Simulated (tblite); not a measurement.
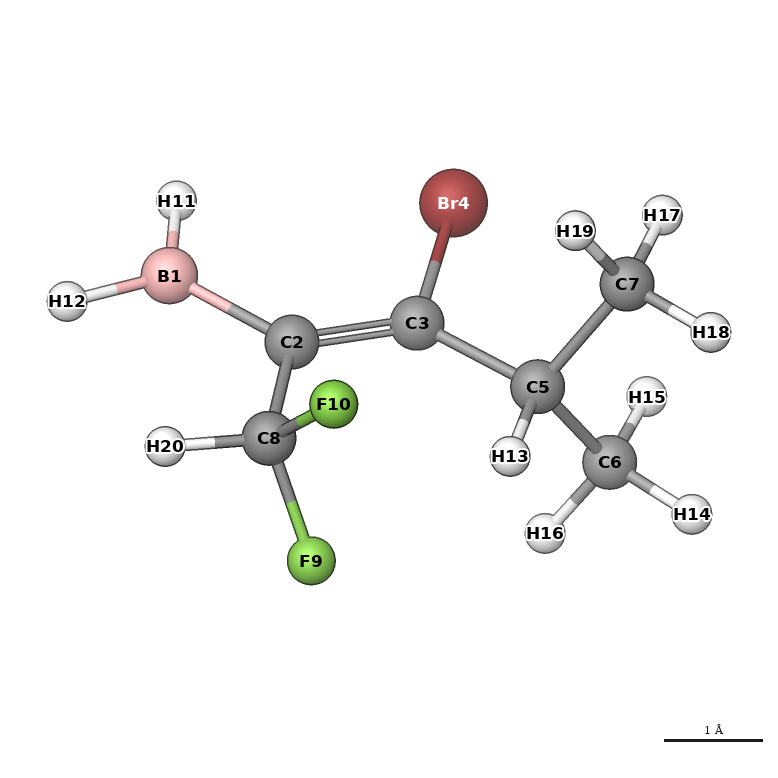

The atoms are numbered. The computed structure is the end point of a GFN2-xTB optimisation. A GFN2-xTB frequency run at this geometry shows a minimum.

Give the bond lengths. Leave out bonds to hydrogen.

| bond | length (Å) | order |
| --- | --- | --- |
| B1–C2 | 1.543 | single |
| C2–C3 | 1.353 | double |
| C2–C8 | 1.515 | single |
| C3–Br4 | 1.896 | single |
| C3–C5 | 1.499 | single |
| C5–C6 | 1.531 | single |
| C5–C7 | 1.532 | single |
| C8–F9 | 1.363 | single |
| C8–F10 | 1.363 | single |

The GFN2-xTB harmonic vibrations run behind this (20 atoms in its input) took 1.7 s of wall time on one thread of Arm Neoverse N1, with a peak memory of 0.18 GiB. The host was shared with other jobs.
